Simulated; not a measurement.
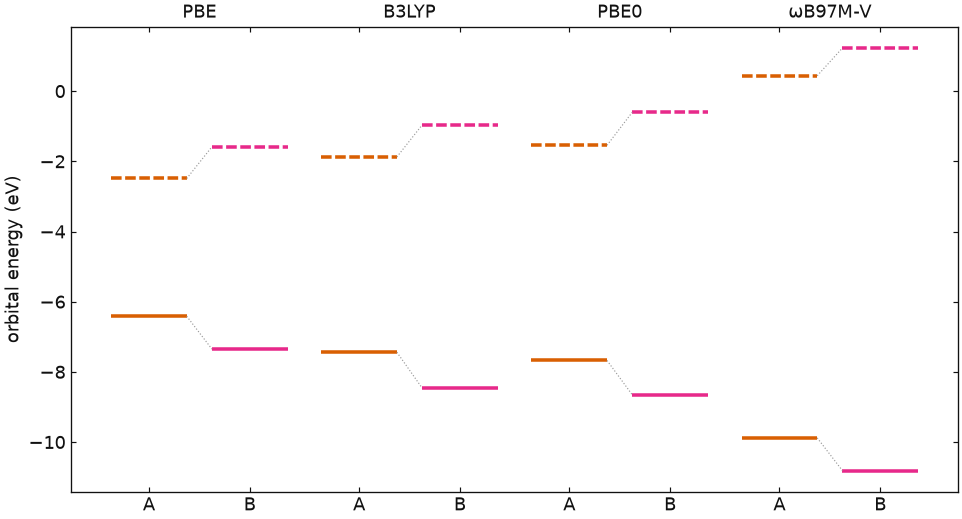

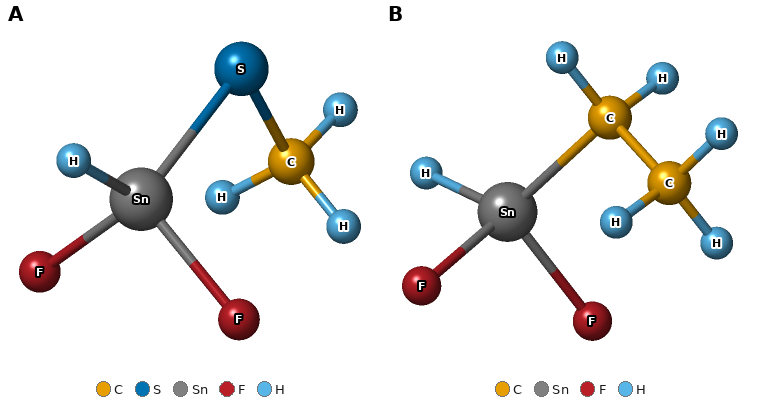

One change: A, CH₄F₂SSn (SMILES C[S][SnH]([F])[F]), becomes B, C₂H₆F₂Sn (SMILES C[CH2][SnH]([F])[F]). CH₃S (bound through S) on Sn is replaced by C₂H₅. HOMO (solid) and LUMO (dashed) computed in def2-TZVPP at PBE0-D4/def2-TZVP geometries, both minima by their frequencies, gas phase. Empty levels above zero depend strongly on the basis.

Q: What does the change do to HOMO and LUMO?

A: PBE: the HOMO falls by 0.94 eV, the LUMO rises by 0.90 eV, and the separation goes from 3.93 to 5.76 eV. B3LYP: the HOMO falls by 1.02 eV, the LUMO rises by 0.91 eV, and the separation goes from 5.56 to 7.49 eV. PBE0: the HOMO falls by 0.98 eV, the LUMO rises by 0.94 eV, and the separation goes from 6.13 to 8.05 eV. ωB97M-V: the HOMO falls by 0.93 eV, the LUMO rises by 0.79 eV, and the separation goes from 10.32 to 12.04 eV.

Q: Do the functionals agree on the effect?

A: They agree on the direction for both levels; the HOMO shift lies between −1.02 and −0.93 eV and the LUMO shift between 0.79 and 0.94 eV, while the separations themselves differ by up to 6.4 eV between functionals.

Note: core potentials past krypton; spin-orbit coupling is left out, and with Sn it can shift these values; one conformer of each flexible molecule.
